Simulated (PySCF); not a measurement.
C$_{4}$H$_{8}$N$_{2}$SSi (SMILES [H]/N=C(/C#N)CCS[SiH3])

Input file:

```
{"job": {"kind": "nmr", "xc": "PBE0", "basis": "pcSseg-1"}, "charge": 0, "multiplicity": 1}
N     -2.399496     1.595616    -1.586299
C     -2.356714     0.763352    -0.802102
C     -2.252361    -0.253958     0.200629
N     -3.126299    -1.160407     0.211775
C     -1.070032    -0.089551     1.123761
C      0.233782    -0.023164     0.338050
S      1.643259     0.097290     1.504971
Si     3.261042     0.255323     0.105915
H     -3.015571    -1.863130     0.940195
H     -1.034596    -0.923164     1.829861
H     -1.187655     0.836001     1.694815
H      0.250588     0.851622    -0.312967
H      0.370689    -0.924660    -0.261065
H      2.992271     1.422145    -0.725584
H      3.259478    -0.961947    -0.698532
H      4.424016     0.387575     0.960135
```

Run with:

```sh
OMP_NUM_THREADS=1 python probes_run.py task.json out
```

Geometry: GFN2-xTB.

Level of theory: PBE0/pcSseg-1, SCF density, gas phase, non-relativistic in PySCF.

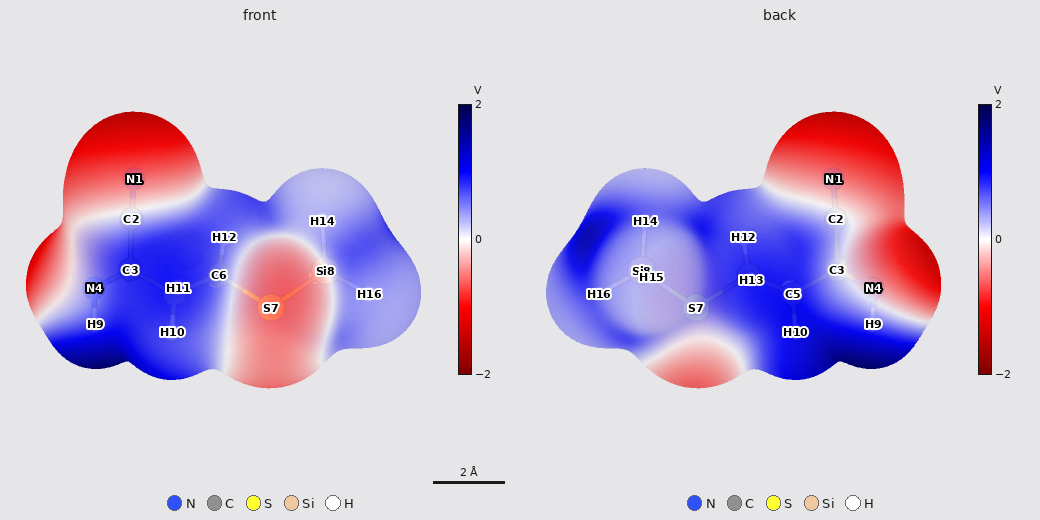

Figure 1. The electrostatic potential painted on the density surface at 0.001 e/bohr³, seen from the front and from behind; red is negative and blue positive.

> Which sites attract a positive test charge, and which a negative one?

A positive charge is drawn to the negative regions and a negative charge to the positive ones. The most negative region (about −1.4 V) lies over N1, the most positive (about +1.8 V) over H9. N1 is a likely acceptor of a hydrogen bond.

> How polar is the molecule by this calculation?

Its dipole moment is 3.52 D.

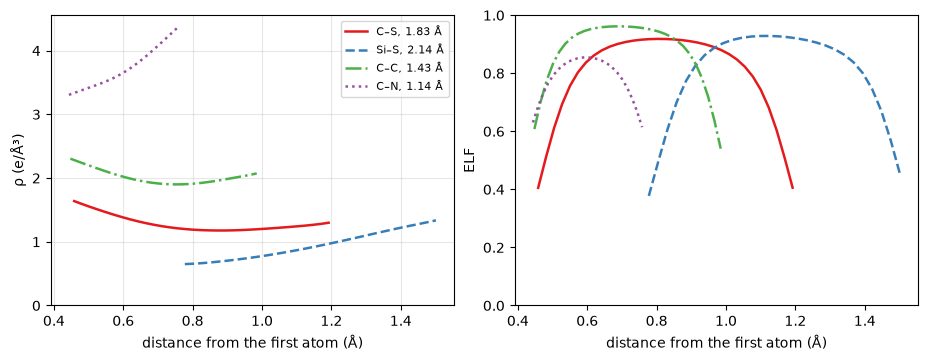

Figure 2. Total electron density and electron localisation function along straight lines between neighbouring atoms. The curves leave out the atomic cores.

> What kind of bonding do the profiles show?

C–S (1.83 Å): ρ at the midpoint is about 1.2 e/Å³; the ELF peaks at about 0.90 between the atoms: localised, covalent bonding.
Si–S (2.14 Å): ρ is about 0.84 e/Å³ halfway; the ELF peaks at about 0.95 between the atoms (a covalent bond).
C–C (1.43 Å): ρ at the midpoint is about 1.9 e/Å³; the ELF peaks at about 0.95 between the atoms (a covalent bond).
C–N (1.14 Å): the density is about 3.6 e/Å³ at the midpoint; the ELF peaks at about 0.85 between the atoms: a short, multiple covalent bond.

The PBE0/pcSseg-1 NMR shielding run behind this (16 atoms in its input) took 44 s of wall time on one thread of Arm Neoverse V1, with a peak memory of 0.77 GiB. The host was shared with other jobs.
